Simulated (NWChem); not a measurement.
## Run report: BH3O, energy and gradient calculation

System: BH3O (BH2(OH)), SMILES [H]B([H])O.
Method: MP2/STO-3G, RHF (NWChem 7.3.0).

The geometry comes from this level: GFN2-xTB.

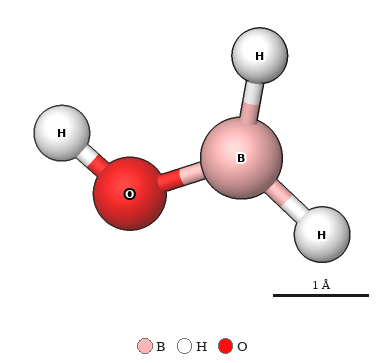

**Figure 1.** The input geometry (ball-and-stick view, seen at a tilt).

**Input**
```
start bh3o
title "BH3O gradient"
memory stack 880 mb heap 220 mb global 1100 mb
charge 0

geometry units angstrom noautosym nocenter noautoz
  B     0.270970    0.302480   -0.108500
  H     1.403550    0.390040   -0.395610
  H    -0.432910    1.251360   -0.080700
  O    -0.159420   -0.918700    0.174490
  H    -1.082200   -1.025180    0.410320
end

basis "ao basis" spherical bse
  * library STO-3G
end

scf
  thresh 1e-08
  maxiter 80
end

mp2
  freeze core 2
  tight
end

task mp2 gradient
```

Command:
```bash
nwchem bh3o.nw > bh3o.out
```

**The program's output**
```
Northwest Computational Chemistry Package (NWChem) 7.3.0
             --------------------------------------------------------

           Job information
           ---------------

    nwchem branch   = 7.3.0
    use scalapack   = T
    input           = bh3o.nw
    prefix          = bh3o.
    data base       = ./bh3o.db
    status          = startup
    nproc           =        1

           Memory information
           ------------------

    heap     =     28835834 doubles =      220.0 Mbytes
    stack    =    115343359 doubles =      880.0 Mbytes
    global   =    144179200 doubles =     1100.0 Mbytes (distinct from heap & stack)
    total    =    288358393 doubles =     2200.0 Mbytes
    verify   = yes
    hardfail = no

           Directory information
           ---------------------

  0 permanent = .
  0 scratch   = .

                                NWChem Input Module
                                -------------------

                                   BH3O gradient
                                   -------------

 Scaling coordinates for geometry "geometry" by  1.889725989
 (inverse scale =  0.529177249)

                             Geometry "geometry" -> ""
                             -------------------------

 Output coordinates in angstroms (scale by  1.889725989 to convert to a.u.)

  No.       Tag          Charge          X              Y              Z
 ---- ---------------- ---------- -------------- -------------- --------------
    1 B                    5.0000     0.27097000     0.30248000    -0.10850000
    2 H                    1.0000     1.40355000     0.39004000    -0.39561000
    3 H                    1.0000    -0.43291000     1.25136000    -0.08070000
    4 O                    8.0000    -0.15942000    -0.91870000     0.17449000
    5 H                    1.0000    -1.08220000    -1.02518000     0.41032000

      Atomic Mass
      -----------

      B                 11.009310
      H                  1.007825
      O                 15.994910

 Effective nuclear repulsion energy (a.u.)      30.8085131644

            Nuclear Dipole moment (a.u.)
            ----------------------------
        X                 Y               Z
 ---------------- ---------------- ----------------
    -0.0606035125    -9.8662215919     1.4880269352

            XYZ format geometry
            -------------------
     5
 geometry
 B                     0.27097000     0.30248000    -0.10850000
 H                     1.40355000     0.39004000    -0.39561000
 H                    -0.43291000     1.25136000    -0.08070000
 O                    -0.15942000    -0.91870000     0.17449000
 H                    -1.08220000    -1.02518000     0.41032000

 ==============================================================================
                                internuclear distances
 ------------------------------------------------------------------------------
       center one      |      center two      | atomic units |  angstroms
 ------------------------------------------------------------------------------
    2 H                |   1 B                |     2.21416  |     1.17168
    3 H                |   1 B                |     2.23323  |     1.18178
    4 O                |   1 B                |     2.50458  |     1.32537
    5 H                |   4 O                |     1.81106  |     0.95837
 ------------------------------------------------------------------------------
                         number of included internuclear distances:          4
 ==============================================================================

 ==============================================================================
                                 internuclear angles
 ------------------------------------------------------------------------------
        center 1       |       center 2       |       center 3       |  degrees
 ------------------------------------------------------------------------------
    2 H                |   1 B                |   3 H                |   121.43
    2 H                |   1 B                |   4 O                |   115.79
    3 H                |   1 B                |   4 O                |   122.78
    1 B                |   4 O                |   5 H                |   117.88
 ------------------------------------------------------------------------------
                            number of included internuclear angles:          4
 ==============================================================================

 Summary of "ao basis" -> "" (spherical)
 ------------------------------------------------------------------------------
       Tag                 Description            Shells   Functions and Types
 ---------------- ------------------------------  ------  ---------------------
 *                           STO-3G                   on all atoms

                      Basis "ao basis" -> "ao basis" (spherical)
                      -----
  [basis functions not shown]

 Summary of "ao basis" -> "ao basis" (spherical)
 ------------------------------------------------------------------------------
       Tag                 Description            Shells   Functions and Types
 ---------------- ------------------------------  ------  ---------------------
 B                           STO-3G                  3        5   2s1p
 H                           STO-3G                  1        1   1s
 O                           STO-3G                  3        5   2s1p

                                 NWChem SCF Module
                                 -----------------

                                   BH3O gradient

  ao basis        = "ao basis"
  functions       =    13
  atoms           =     5
  closed shells   =     8
  open shells     =     0
  charge          =   0.00
  wavefunction    = RHF
  input vectors   = atomic
  output vectors  = ./bh3o.movecs
  use symmetry    = F
  symmetry adapt  = F

 Summary of "ao basis" -> "ao basis" (spherical)
 ------------------------------------------------------------------------------
       Tag                 Description            Shells   Functions and Types
 ---------------- ------------------------------  ------  ---------------------
 B                           STO-3G                  3        5   2s1p
 H                           STO-3G                  1        1   1s
 O                           STO-3G                  3        5   2s1p

 Forming initial guess at       0.0s

      Superposition of Atomic Density Guess
      -------------------------------------

 Sum of atomic energies:         -99.33531248

      Non-variational initial energy
      ------------------------------

 Total energy =     -99.538059
 1-e energy   =    -198.129684
 2-e energy   =      67.783112
 HOMO         =      -0.234376
 LUMO         =       0.267413

 Starting SCF solution at       0.0s

 ----------------------------------------------
         Quadratically convergent ROHF

 Convergence threshold     :          1.000E-08
 Maximum no. of iterations :           80
 Final Fock-matrix accuracy:          1.000E-10
 ----------------------------------------------

              iter       energy          gnorm     gmax       time
             ----- ------------------- --------- --------- --------
                 1      -99.9437060395  6.48D-01  3.08D-01      0.0
                 2      -99.9804236661  2.22D-01  9.36D-02      0.0
                 3      -99.9843785887  4.49D-03  2.52D-03      0.1
                 4      -99.9843807245  1.43D-05  7.46D-06      0.1
                 5      -99.9843807245  7.82D-10  3.08D-10      0.1

       Final RHF  results
       ------------------

         Total SCF energy =    -99.984380724519
      One-electron energy =   -198.247695969806
      Two-electron energy =     67.454802080910
 Nuclear repulsion energy =     30.808513164377

        Time for solution =      0.1s

             Final eigenvalues
             -----------------

              1
    1  -20.3088
    2   -7.4110
    3   -1.3151
    4   -0.7044
    5   -0.5822
    6   -0.5081
    7   -0.4488
    8   -0.3907
    9    0.3133
   10    0.5761
   11    0.7217
   12    0.7977
   13    0.9176

                       ROHF Final Molecular Orbital Analysis
                       -------------------------------------

 Vector    2  Occ=2.000000D+00  E=-7.410967D+00
              MO Center=  2.7D-01,  3.0D-01, -1.1D-01, r^2= 4.1D-02
   Bfn.  Coefficient  Atom+Function         Bfn.  Coefficient  Atom+Function
  ----- ------------  ---------------      ----- ------------  ---------------
     1      0.990816  1 B  s

 Vector    3  Occ=2.000000D+00  E=-1.315123D+00
              MO Center= -2.6D-01, -8.0D-01,  1.8D-01, r^2= 5.4D-01
   Bfn.  Coefficient  Atom+Function         Bfn.  Coefficient  Atom+Function
  ----- ------------  ---------------      ----- ------------  ---------------
     9      0.847070  4 O  s                  8     -0.235877  4 O  s
    13      0.151273  5 H  s

 Vector    4  Occ=2.000000D+00  E=-7.044070D-01
              MO Center= -9.0D-02, -5.5D-01,  1.0D-01, r^2= 1.4D+00
   Bfn.  Coefficient  Atom+Function         Bfn.  Coefficient  Atom+Function
  ----- ------------  ---------------      ----- ------------  ---------------
    10      0.420992  4 O  px                 2      0.402401  1 B  s
    13     -0.383000  5 H  s                 11      0.331572  4 O  py
     6      0.181696  2 H  s                  1     -0.168893  1 B  s

 Vector    5  Occ=2.000000D+00  E=-5.822411D-01
              MO Center= -1.5D-01,  2.5D-01, -9.6D-04, r^2= 1.7D+00
   Bfn.  Coefficient  Atom+Function         Bfn.  Coefficient  Atom+Function
  ----- ------------  ---------------      ----- ------------  ---------------
     7      0.395360  3 H  s                 10     -0.386834  4 O  px
     9     -0.313616  4 O  s                  2      0.309161  1 B  s
     4      0.270835  1 B  py                13      0.223831  5 H  s
    11      0.196759  4 O  py

 Vector    6  Occ=2.000000D+00  E=-5.080924D-01
              MO Center=  4.9D-01, -1.5D-01, -9.6D-02, r^2= 1.5D+00
   Bfn.  Coefficient  Atom+Function         Bfn.  Coefficient  Atom+Function
  ----- ------------  ---------------      ----- ------------  ---------------
    11      0.573897  4 O  py                 6     -0.407691  2 H  s
     3     -0.369711  1 B  px                 4     -0.195298  1 B  py

 Vector    7  Occ=2.000000D+00  E=-4.487924D-01
              MO Center= -1.0D-01, -7.6D-01,  1.4D-01, r^2= 6.7D-01
   Bfn.  Coefficient  Atom+Function         Bfn.  Coefficient  Atom+Function
  ----- ------------  ---------------      ----- ------------  ---------------
    12      0.861816  4 O  pz                 5      0.295054  1 B  pz
    10      0.206617  4 O  px

 Vector    8  Occ=2.000000D+00  E=-3.906505D-01
              MO Center=  1.5D-01,  2.4D-02, -3.9D-02, r^2= 1.9D+00
   Bfn.  Coefficient  Atom+Function         Bfn.  Coefficient  Atom+Function
  ----- ------------  ---------------      ----- ------------  ---------------
    11     -0.442033  4 O  py                 7      0.435699  3 H  s
     6     -0.376706  2 H  s                 10      0.365032  4 O  px
     9      0.292500  4 O  s                  3     -0.277052  1 B  px
    13     -0.219313  5 H  s                  4      0.210036  1 B  py

 Vector    9  Occ=0.000000D+00  E= 3.132583D-01
              MO Center=  2.2D-01,  1.5D-01, -7.3D-02, r^2= 1.1D+00
   Bfn.  Coefficient  Atom+Function         Bfn.  Coefficient  Atom+Function
  ----- ------------  ---------------      ----- ------------  ---------------
     5      0.934861  1 B  pz                12     -0.468570  4 O  pz
     3      0.225234  1 B  px

 Vector   10  Occ=0.000000D+00  E= 5.761107D-01
              MO Center= -6.6D-01, -8.0D-01,  2.7D-01, r^2= 1.3D+00
   Bfn.  Coefficient  Atom+Function         Bfn.  Coefficient  Atom+Function
  ----- ------------  ---------------      ----- ------------  ---------------
    13      1.053639  5 H  s                  9     -0.876616  4 O  s
    10      0.614422  4 O  px                 4     -0.421135  1 B  py
     2      0.294993  1 B  s                  6     -0.276226  2 H  s

 Vector   11  Occ=0.000000D+00  E= 7.217463D-01
              MO Center=  1.5D-01,  7.6D-01, -1.5D-01, r^2= 1.3D+00
   Bfn.  Coefficient  Atom+Function         Bfn.  Coefficient  Atom+Function
  ----- ------------  ---------------      ----- ------------  ---------------
     2      1.356834  1 B  s                  7     -1.049243  3 H  s
     6     -0.671991  2 H  s                  4      0.448278  1 B  py
    11     -0.244503  4 O  py                 1     -0.240823  1 B  s
     9     -0.150448  4 O  s

 Vector   12  Occ=0.000000D+00  E= 7.977345D-01
              MO Center=  3.6D-01,  2.5D-01, -1.2D-01, r^2= 1.3D+00
   Bfn.  Coefficient  Atom+Function         Bfn.  Coefficient  Atom+Function
  ----- ------------  ---------------      ----- ------------  ---------------
     3      1.105464  1 B  px                 6     -0.895617  2 H  s
    11      0.522120  4 O  py                 4      0.421424  1 B  py
     9      0.411713  4 O  s                  7      0.345485  3 H  s
     5     -0.328559  1 B  pz

 Vector   13  Occ=0.000000D+00  E= 9.176008D-01
              MO Center=  1.9D-01, -1.4D-01, -2.5D-02, r^2= 1.4D+00
   Bfn.  Coefficient  Atom+Function         Bfn.  Coefficient  Atom+Function
  ----- ------------  ---------------      ----- ------------  ---------------
     4      1.016180  1 B  py                10      0.641791  4 O  px
     7     -0.559179  3 H  s                  2     -0.528580  1 B  s
     6      0.514879  2 H  s                 13      0.484796  5 H  s
    11      0.479745  4 O  py                 3     -0.437614  1 B  px
     9      0.333286  4 O  s                 12     -0.224218  4 O  pz

 center of mass
 --------------
 x =   0.02019206 y =  -0.67611102 z =   0.09628307

 moments of inertia (a.u.)
 ------------------
          51.161447397966         -16.011375497528           6.273912428722
         -16.011375497528          19.421666832859          10.924629440565
           6.273912428722          10.924629440565          64.350739770716

  Mulliken analysis of the total density
  --------------------------------------

    Atom       Charge   Shell Charges
 -----------   ------   -------------------------------------------------------
    1 B    5     4.71   1.99  0.90  1.81
    2 H    1     1.08   1.08
    3 H    1     1.09   1.09
    4 O    8     8.36   2.00  1.79  4.57
    5 H    1     0.77   0.77

       Multipole analysis of the density wrt the origin
       ------------------------------------------------

     L   x y z        total         open         nuclear
     -   - - -        -----         ----         -------
     0   0 0 0     -0.000000      0.000000     16.000000

     1   1 0 0     -0.623625      0.000000     -0.060604
     1   0 1 0     -0.059291      0.000000     -9.866222
     1   0 0 1      0.159199      0.000000      1.488027

     2   2 0 0     -8.036721      0.000000     13.923444
     2   1 1 0      1.063406      0.000000      9.629919
     2   1 0 1     -0.168860      0.000000     -4.763477
     2   0 2 0     -9.942699      0.000000     35.634134
     2   0 1 1      0.019370      0.000000     -7.579468
     2   0 0 2     -8.060112      0.000000      2.263403

                   NWChem MP2 Semi-direct Energy/Gradient Module
                   ---------------------------------------------

                                   BH3O gradient

  Basis functions       =     13
  Molecular orbitals    =     13
  Frozen core           =      2
  Frozen virtuals       =      0
  Active alpha occupied =      6
  Active beta occupied  =      6
  Active alpha virtual  =      5
  Active beta virtual   =      5
  Use MO symmetry       = F
  Use skeleton AO sym   = F

  AO/Fock/Back tols     =   1.0D-11  1.0D-11  1.0D-11

 GA uses MA = F    GA memory limited = T

 Available:
  local mem=  1.26D+08
 global mem=  1.44D+08
 local disk=  0.00D+00
   1 passes of   6:        3145728                       1528                     21261.
   1 passes of   6: M    126155711           G      144178322           F     123009983.

 Semi-direct pass number   1 of   1  for RHF alpha+beta  at        0.2s
 Done moints_semi at        0.2s
 Done maket at        0.2s
 Done pijab at        0.2s
 Done wijab at        0.2s
 Done lai at        0.2s
 Done nonsep at        0.2s
 Done multipass loop at        0.2s

          -------------------------------------------
          SCF energy                 -99.984380724519
          Correlation energy          -0.082012465483
          Singlet pairs               -0.064105252283
          Triplet pairs               -0.017907213200
          Total MP2 energy          -100.066393190002
          -------------------------------------------

          ---------------------------------------------------
                    Spin Component Scaled (SCS) MP2
          Same spin pairs                     -0.011938142133
          Same spin scaling factor             0.333333333333
          Opposite spin pairs                 -0.070074323350
          Opposite spin scaling fact.          1.200000000000
          SCS-MP2 correlation energy          -0.088068568731
          Total SCS-MP2 energy              -100.072449293250
          ---------------------------------------------------

 Start laifock at        0.2s
 Done laifock at        0.2s
                                NWChem CPHF Module
                                ------------------

    scftype = RHF
    nclosed =    8
      nopen =    0
  variables =       40
  tolerance =   1.0D-06
  max. iter =  100

 SCF residual:    7.8165628506758475E-010

            ----- linear solve (tol: 1.0E-06 prod-acc: 1.1E-13) -----

               iter nbas    rnorm     rnorm-scal   ratio     time
               ---- ---- ----------- ----------- --------- -------
                  1    1  2.9701E-02  4.4218E-01    0.0000     0.2
                  2    2  5.1682E-03  7.6944E-02    0.1740     0.2
                  3    3  8.7195E-04  1.2981E-02    0.1687     0.2
                  4    4  1.1654E-04  1.7351E-03    0.1337     0.3
                  5    5  1.9872E-05  2.9585E-04    0.1705     0.3
                  6    6  3.7155E-06  5.5316E-05    0.1870     0.3
                  7    7  3.7987E-07  5.6554E-06    0.1022     0.3
                  8    8  3.1539E-08  4.6955E-07    0.0830     0.3

 CPHF converged to   4.7D-07 in    8 iters

 Start make_tot_dens at        0.3s
 Done make_tot_dens at        0.3s
                Dipole Moments (a.u.)
                --------------
         Nuclear       SCF       SCF+MP2
       ----------- ----------- -----------
 X      -0.060604   -0.623625   -0.689212
 Y      -9.866222   -0.059291   -0.251966
 Z       1.488027    0.159199    0.203125

 MP2 RHF      natural orbital occupation numbers

              1
    1    2.0000
    2    2.0000
    3    1.9979
    4    1.9913
    5    1.9903
    6    1.9877
    7    1.9864
    8    1.9845
    9    0.0150
   10    0.0149
   11    0.0141
   12    0.0091
   13    0.0086

  MP2 natural orbitals output to ./bh3o.mp2nos

                         mp2 ENERGY GRADIENTS

    atom               coordinates                        gradient
                 x          y          z           x          y          z
   1 B       0.512059   0.571604  -0.205035    0.008160  -0.010958   0.000037
   2 H       2.652325   0.737069  -0.747594   -0.001948  -0.000888   0.000417
   3 H      -0.818081   2.364728  -0.152501   -0.001153   0.002109  -0.000138
   4 O      -0.301260  -1.736091   0.329738   -0.062526   0.015672   0.012627
   5 H      -2.045061  -1.937309   0.775392    0.057466  -0.005935  -0.012943

                 ----------------------------------------
                 |  Time  |  1-e(secs)   |  2-e(secs)   |
                 ----------------------------------------
                 |  CPU   |       0.00   |       0.04   |
                 ----------------------------------------
                 |  WALL  |       0.00   |       0.04   |
                 ----------------------------------------
 -----------------------
 Task  times  cpu:        0.3s     wall:        0.3s
 Total times  cpu:        0.3s     wall:        0.3s
```

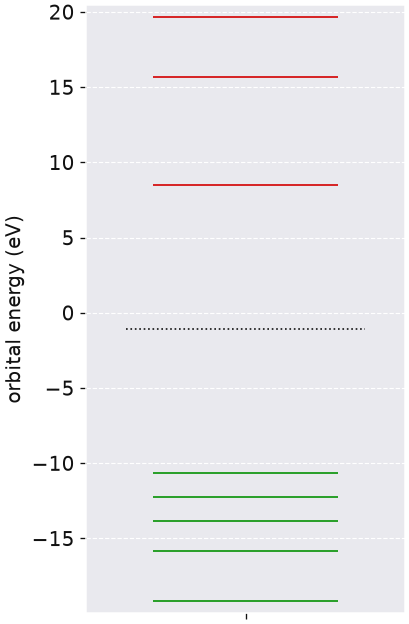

**Figure 2.** Orbital energies near the frontier (SCF reference); the dotted line parts filled from empty levels, and levels within 0.02 eV of each other stand side by side. Highest filled −10.63 eV, lowest empty 8.52 eV, 19.15 eV apart.

**Results in brief**

| quantity | value |
| --- | --- |
| outcome | converged |
| total energy | −100.066393 hartree |
| SCF energy | −99.984381 hartree |
| correlation energy | −0.082012 hartree |
| basis functions | 13 |
| largest force | 3.378 eV/Å |
| HOMO of the SCF reference | −10.63 eV |
| LUMO of the SCF reference | 8.52 eV |
| hardware | 1 thread of Intel Xeon (Sapphire Rapids), 16 GiB of memory available, shared host |
| wall time | 0.87 s |
| peak memory | 0.1 GiB |
